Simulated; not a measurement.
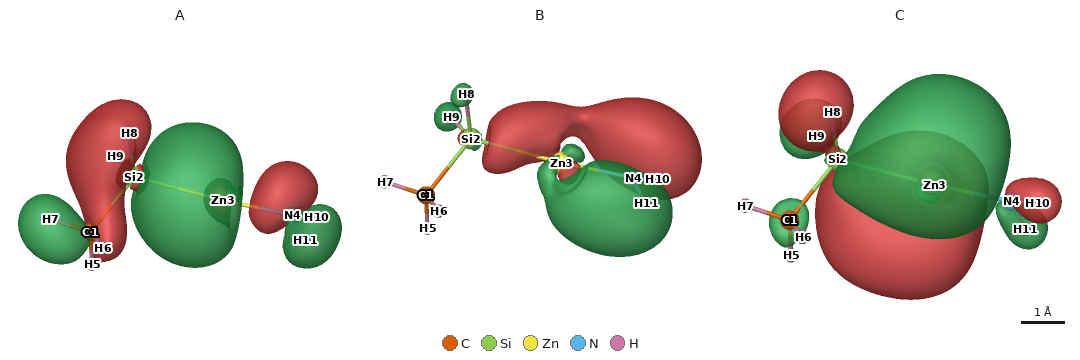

The picture shows: CH$_{7}$NSiZn. Three frontier orbitals at ±0.06 Å⁻³ᐟ² (green and red are the two phases), in no order.

Geometry: PBE0-D4/def2-TZVP.

Level of theory: RKS PBE0-D4/def2-TZVPP.

The calculation's input:

```
crystal:
  periodic: [false, false, false]
  atoms:
    - {symbol: C, position_ang: [-1.351997, 1.628684, 0.168625]}
    - {symbol: Si, position_ang: [0.362797, 1.075323, -0.385215]}
    - {symbol: Zn, position_ang: [0.784069, -1.214489, -0.043390]}
    - {symbol: N, position_ang: [1.198268, -2.977139, 0.173333]}
    - {symbol: H, position_ang: [-2.130897, 1.090473, -0.375797]}
    - {symbol: H, position_ang: [-1.497239, 1.441689, 1.234767]}
    - {symbol: H, position_ang: [-1.488122, 2.697495, -0.011084]}
    - {symbol: H, position_ang: [1.384261, 1.888890, 0.341376]}
    - {symbol: H, position_ang: [0.530102, 1.413326, -1.831005]}
    - {symbol: H, position_ang: [1.494575, -3.344062, 1.064765]}
    - {symbol: H, position_ang: [0.714183, -3.700191, -0.336366]}
basis:
  gaussian: {orbitals: def2-TZVPP}
hamiltonian: {xc: pbe0, dispersion: d4}
output: {orbitals: {seedname: orbitals}}
```

Launched as:

```sh
dft run in.yaml --threads 4 --pin off --events-out ev --progress --plain --max-ram 10444MiB
```

Which picture is the HOMO−1, the HOMO and the LUMO?

Answer. A is the HOMO−1 (−7.45 eV). Its weight (Hirshfeld) is mainly on Si2 (about 35 %), Zn3 (about 30 %) and N4 (about 10 %). B is the HOMO (−6.59 eV). By Hirshfeld shares it lies mainly on N4 (about 70 %) and Zn3 (about 15 %); largely a lone pair of N4. C is the LUMO (−0.63 eV). By Hirshfeld shares it lies mainly on Zn3 (about 60 %) and Si2 (about 20 %).

What is the HOMO–LUMO gap?

Answer. 5.96 eV between the orbital energies.

Time and hardware: the PBE0-D4/def2-TZVPP single point behind this (11 atoms in its input) took 7.5 s on 4 threads of Intel Xeon at 2.5 GHz. The host was shared, so the time is rough. The program was a development build.
